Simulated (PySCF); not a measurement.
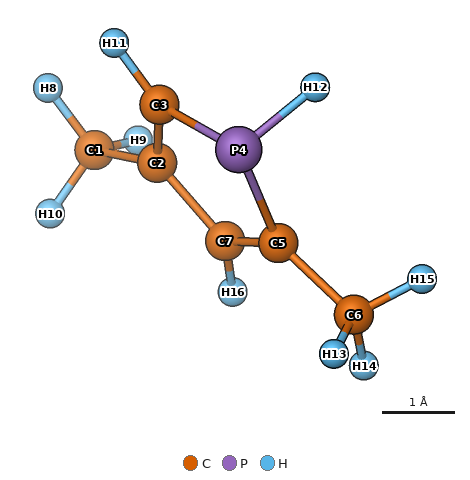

The structure (ball-and-stick view, seen at a tilt; atoms are numbered from 1 in the order of the input). Bond lengths as drawn: C–C 1.35 to 1.49 Å, C–H 1.08 to 1.09 Å, C–P 1.80 to 1.82 Å and H–P 1.40 Å.

C₆H₉P: spin–spin coupling calculation

- system: C₆H₉P
- method: OLYP/aug-cc-pVDZ indirect spin-spin coupling, non-relativistic, IEF-PCM dimethylsulfoxide (PySCF 2.14.0)

The geometry comes from this level: GFN2-xTB. It belongs to a series of runs on one base structure; here: solvent dimethylsulfoxide; OLYP/aug-cc-pVDZ. Figures and captions count atoms from 1; the log counts them from 0 in places.

Input:
```
{"job": {"kind": "j", "xc": "OLYP", "basis": "aug-cc-pVDZ", "solvent": "dimethylsulfoxide"}, "charge": 0, "multiplicity": 1}
C     -2.495466    -0.449077    -0.258368
C     -1.145598     0.090238     0.077459
C     -0.897064     1.289600     0.640710
P      0.856131     1.516222     0.992457
C      1.206138    -0.043715     0.113517
C      2.587316    -0.571343    -0.082428
C      0.056006    -0.657476    -0.221380
H     -3.276289     0.245289     0.042346
H     -2.572383    -0.624220    -1.331616
H     -2.655940    -1.401022     0.247598
H     -1.647734     1.996111     0.951903
H      1.139243     2.348035    -0.095202
H      3.086755    -0.693822     0.878456
H      2.560615    -1.534114    -0.589370
H      3.183462     0.121396    -0.676309
H      0.007208    -1.623157    -0.701182
```

The first line tells a small driver script what to run in PySCF; the rest is the geometry in Å.

Command:
```bash
OMP_NUM_THREADS=1 python <driver script> task.json out
```

Log:
```
coarse grid: 13720 points
cycle   1  E = -575.2061634554  dE =  7.693e-01  |g| = 5.852e-01  |ddm| = 2.406e+01
cycle   2  E = -575.0512636351  dE =  1.549e-01  |g| = 9.116e-01  |ddm| = 9.526e+00
cycle   3  E = -575.3068304642  dE = -2.556e-01  |g| = 1.031e-01  |ddm| = 4.834e+00
cycle   4  E = -575.3096725431  dE = -2.842e-03  |g| = 4.472e-02  |ddm| = 5.378e-01
cycle   5  E = -575.3100715323  dE = -3.990e-04  |g| = 2.206e-02  |ddm| = 2.512e-01
cycle   6  E = -575.3101943314  dE = -1.228e-04  |g| = 5.441e-03  |ddm| = 9.800e-02
cycle   7  E = -575.3102023149  dE = -7.983e-06  |g| = 1.226e-03  |ddm| = 2.892e-02
final grid: 127528 points
cycle   8  E = -575.3213572905  dE = -5.883e-05  |g| = 1.487e-02  |ddm| = 1.016e+00
cycle   9  E = -575.3212499620  dE =  1.073e-04  |g| = 2.365e-02  |ddm| = 1.833e-01
cycle  10  E = -575.3214205093  dE = -1.705e-04  |g| = 3.198e-03  |ddm| = 1.086e-01
cycle  11  E = -575.3214233216  dE = -2.812e-06  |g| = 5.506e-04  |ddm| = 1.096e-02
cycle  12  E = -575.3214233905  dE = -6.887e-08  |g| = 2.608e-04  |ddm| = 3.884e-03
cycle  13  E = -575.3214234080  dE = -1.746e-08  |g| = 5.456e-05  |ddm| = 1.153e-03
cycle  14  E = -575.3214234082  dE = -2.628e-10  |g| = 4.509e-05  |ddm| = 4.538e-04
cycle  15  E = -575.3214234088  dE = -6.030e-10  |g| = 4.110e-06  |ddm| = 1.889e-04
```

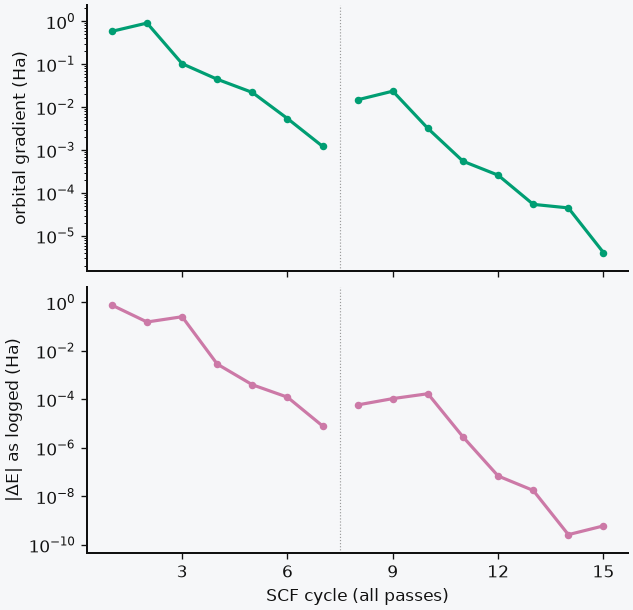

Convergence of the self-consistent field: orbital gradient and size of the energy change against the SCF cycle. The dotted line marks the change from a coarse to the final integration grid. The first 7 cycles use a coarse grid, the final grid takes over at cycle 8, and the field converges after 15 cycles in all.

```
converged SCF energy = -575.3214234088

Indirect spin-spin couplings (Hz)
  i      j    bonds     total        FC       PSO       DSO        SD
  0 C    1 C    1     65.870    66.694    -1.061     0.237         -
  0 C    2 C    2     -4.897    -4.601    -0.274    -0.022         -
  0 C    3 P    3      1.493     1.609    -0.188    -0.106     0.177
  0 C    4 C    3      4.912     4.880     0.096    -0.063         -
  0 C    6 C    2      0.303     0.449    -0.150     0.005         -
  0 C    7 H    1    132.018   130.424     0.913     0.681         -
  0 C    8 H    1    146.118   144.474     0.959     0.684         -
  0 C    9 H    1    144.122   142.476     0.963     0.683         -
  0 C   10 H    3      3.282     3.359    -0.038    -0.038         -
  0 C   11 H    4     -1.791    -1.681     0.121    -0.231         -
  0 C   12 H    5      0.219     0.288     0.142    -0.211         -
  0 C   14 H    5      0.215     0.284     0.143    -0.213         -
  0 C   15 H    3      1.114     1.087    -0.012     0.039         -
  1 C    2 C    1    131.281   138.358    -7.354     0.278         -
  1 C    3 P    2      2.532     3.052    -0.473     0.004    -0.051
  1 C    4 C    2     -2.304    -2.257    -0.086     0.039         -
  1 C    5 C    3      4.895     4.938     0.019    -0.062         -
  1 C    6 C    1    123.890   126.614    -3.020     0.297         -
  1 C    7 H    2     -3.416    -3.146    -0.215    -0.056         -
  1 C    8 H    2     -8.316    -8.304     0.007    -0.019         -
  1 C    9 H    2     -8.442    -8.416    -0.006    -0.020         -
  1 C   10 H    2      1.316     2.822    -1.179    -0.327         -
  1 C   11 H    3      5.048     5.306    -0.083    -0.174         -
  1 C   12 H    4     -2.081    -1.955     0.124    -0.250         -
  1 C   13 H    4     -0.321    -0.251     0.126    -0.196         -
  1 C   14 H    4     -2.048    -1.922     0.125    -0.252         -
  1 C   15 H    2      4.124     4.692    -0.402    -0.166         -
  2 C    3 P    1    -18.833   -13.448    -8.160     0.235     2.540
  2 C    4 C    2     -0.370     0.407    -0.818     0.041         -
  2 C    5 C    3      1.029     1.162    -0.059    -0.074         -
  2 C    6 C    2     -5.258    -5.271    -0.007     0.020         -
  2 C    7 H    3      3.504     3.634    -0.249     0.119         -
  2 C    8 H    3      5.518     5.648     0.170    -0.301         -
  2 C    9 H    3      6.282     6.418     0.181    -0.317         -
  2 C   10 H    1    173.797   172.788     0.009     1.000         -
  2 C   11 H    2     -8.995    -8.912    -0.124     0.042         -
  2 C   12 H    4      2.016     2.181     0.112    -0.277         -
  2 C   13 H    4      0.212     0.397     0.111    -0.296         -
  2 C   14 H    4      1.982     2.135     0.107    -0.261         -
  2 C   15 H    3      6.860     7.097     0.262    -0.499         -
  3 P    4 C    1    -13.084    -6.886    -9.066     0.269     2.600
  3 P    5 C    2     23.420    24.303    -0.837    -0.020    -0.025
  3 P    6 C    2      6.641     7.211    -0.518    -0.006    -0.047
  3 P    7 H    4     -0.410    -0.430     0.177    -0.352     0.195
  3 P    8 H    4      5.490     5.796     0.114    -0.416    -0.004
  3 P    9 H    4      0.524     0.898     0.084    -0.387    -0.071
  3 P   10 H    2     32.546    33.963    -1.446    -0.404     0.432
  3 P   11 H    1    144.304   141.403     3.082     0.712    -0.891
  3 P   12 H    3      9.449     9.612    -0.221     0.004     0.053
  3 P   13 H    3     20.438    20.554     0.184    -0.571     0.272
  3 P   14 H    3      0.858     1.250    -0.239    -0.042    -0.111
  3 P   15 H    3      8.858     9.462     0.155    -0.725    -0.034
  4 C    5 C    1     71.773    72.732    -1.200     0.241         -
  4 C    6 C    1    149.767   156.966    -7.479     0.280         -
  4 C    7 H    4      0.507     0.638     0.170    -0.302         -
  4 C    8 H    4     -1.210    -1.158     0.143    -0.195         -
  4 C    9 H    4     -1.186    -1.127     0.142    -0.201         -
  4 C   10 H    3      3.552     3.839     0.163    -0.450         -
  4 C   11 H    2     -5.823    -5.749    -0.208     0.135         -
  4 C   12 H    2    -10.294   -10.269    -0.023    -0.001         -
  4 C   13 H    2     -3.517    -3.308    -0.166    -0.044         -
  4 C   14 H    2    -10.068   -10.012    -0.052    -0.005         -
  4 C   15 H    2      2.918     4.393    -1.169    -0.306         -
  5 C    6 C    2     -5.494    -5.157    -0.318    -0.019         -
  5 C    7 H    5      0.272     0.350     0.166    -0.245         -
  5 C    8 H    5      0.179     0.222     0.108    -0.151         -
  5 C    9 H    5      0.206     0.250     0.110    -0.153         -
  5 C   10 H    4      0.588     0.754     0.201    -0.367         -
  5 C   11 H    3     -0.221    -0.193     0.026    -0.055         -
  5 C   12 H    1    148.557   146.920     0.941     0.696         -
  5 C   13 H    1    133.276   131.682     0.904     0.690         -
  5 C   14 H    1    146.168   144.527     0.947     0.694         -
  5 C   15 H    3      3.428     3.514    -0.063    -0.023         -
  6 C    7 H    3      8.028     8.183     0.235    -0.390         -
  6 C    8 H    3      2.276     2.313    -0.093     0.055         -
  6 C    9 H    3      2.246     2.281    -0.092     0.058         -
  6 C   10 H    3      8.077     8.375     0.199    -0.497         -
  6 C   11 H    3      1.715     1.972    -0.060    -0.197         -
  6 C   12 H    3      5.267     5.423     0.133    -0.289         -
  6 C   13 H    3      3.332     3.536    -0.327     0.123         -
  6 C   14 H    3      6.245     6.417     0.137    -0.310         -
  6 C   15 H    1    170.803   169.722     0.033     1.048         -
  7 H    8 H    2    -13.969   -13.521     2.175    -2.624         -
  7 H    9 H    2    -13.939   -13.493     2.177    -2.624         -
  7 H   10 H    4      0.278    -0.188    -0.895     1.362         -
  7 H   11 H    5     -0.256     0.018     0.480    -0.754         -
  7 H   12 H    6     -0.351    -0.076     0.611    -0.886         -
  7 H   13 H    6     -0.213     0.018     0.613    -0.843         -
  7 H   14 H    6     -0.312    -0.038     0.611    -0.884         -
  7 H   15 H    4     -0.424    -0.008     1.160    -1.576         -
  8 H    9 H    2    -16.503   -16.108     2.133    -2.528         -
  8 H   10 H    4     -1.983    -1.721     0.852    -1.114         -
  8 H   11 H    5      4.741     4.916     0.372    -0.546         -
  8 H   12 H    6     -0.804    -0.572     0.591    -0.824         -
  8 H   14 H    6     -0.712    -0.555     0.401    -0.558         -
  9 H   10 H    4     -2.036    -1.765     0.866    -1.137         -
  9 H   11 H    5      3.102     3.572     0.747    -1.216         -
  9 H   12 H    6     -0.676    -0.521     0.394    -0.548         -
  9 H   14 H    6     -0.781    -0.545     0.596    -0.832         -
 10 H   11 H    3      0.349     0.666     0.510    -0.827         -
 10 H   12 H    5     -1.642    -1.123     0.721    -1.240         -
 10 H   13 H    5      0.388     0.876     0.844    -1.332         -
 10 H   14 H    5     -1.416    -0.921     0.716    -1.211         -
 10 H   15 H    4      0.372     1.057     1.330    -2.016         -
 11 H   12 H    4      0.997     1.411     0.510    -0.924         -
 11 H   13 H    4     -0.951    -0.596     0.798    -1.154         -
 11 H   14 H    4      1.557     1.113    -0.447     0.891         -
 11 H   15 H    4     -2.738    -2.144     0.894    -1.488         -
 12 H   13 H    2    -13.913   -13.514     2.175    -2.573         -
 12 H   14 H    2    -17.137   -16.833     2.146    -2.450         -
 12 H   15 H    4     -2.076    -1.815     0.788    -1.049         -
 13 H   14 H    2    -14.116   -13.717     2.176    -2.575         -
 14 H   15 H    4     -2.182    -1.895     0.834    -1.120         -
```

Summary:

| quantity | value |
| --- | --- |
| outcome | converged |
| total energy | −575.321423 hartree |
| HOMO | −5.10 eV |
| LUMO | −1.51 eV |
| dipole moment | 1.69 D |
| hardware | 1 CPU thread, shared host |
| wall time | 55 s |
| peak memory | 0.84 GiB |

Remarks:

Settings noted for this run: solvent dimethylsulfoxide; OLYP/aug-cc-pVDZ.

Hardware: one thread of Intel Xeon Platinum 8175M. The machine was shared with other jobs.
